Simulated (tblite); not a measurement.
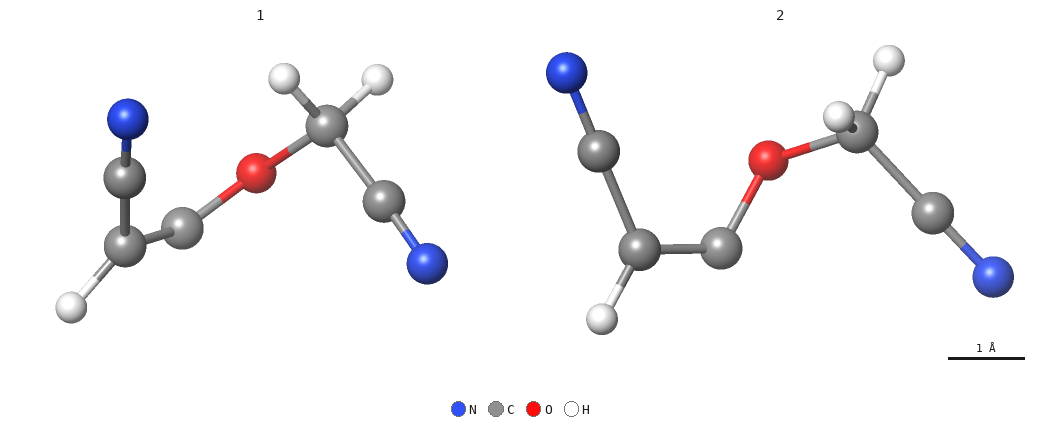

Two geometries of C5H3N2O (multiplicity 2), drawn at one scale. One is the start of a relaxation, the other its converged end. A ball-and-stick model, seen at a tilt.

Level of theory: tblite, GFN2-xTB geometry optimisation, gas phase. 

Question: Which one is relaxed?

Answer: Structure 1 is the relaxed one. The energy falls by 0.506 eV in 117 geometry steps. An N atom moves most after the best rigid fit: 1.60 Å. Largest moves by element: N 1.60 Å, H 0.95 Å, C 0.84 Å, O 0.58 Å. Among the contacts that change: C–O 1.371 → 1.278 Å, C–O 1.414 → 1.467 Å, C–C 1.456 → 1.408 Å, C–C 1.472 → 1.442 Å. Bond angles that change, for instance: C–C–O 123.2° → 141.4°, O–C–H 110.4° → 105.1°, C–C–C 116.0° → 120.4°. Groups turn about C–O by about 80°.

The GFN2-xTB geometry optimisation behind this (11 atoms in its input) took 0.42 s (wall time) on one thread of Arm Neoverse V2, with a peak memory of 0.18 GiB. The host was shared with other jobs, which can slow a run.
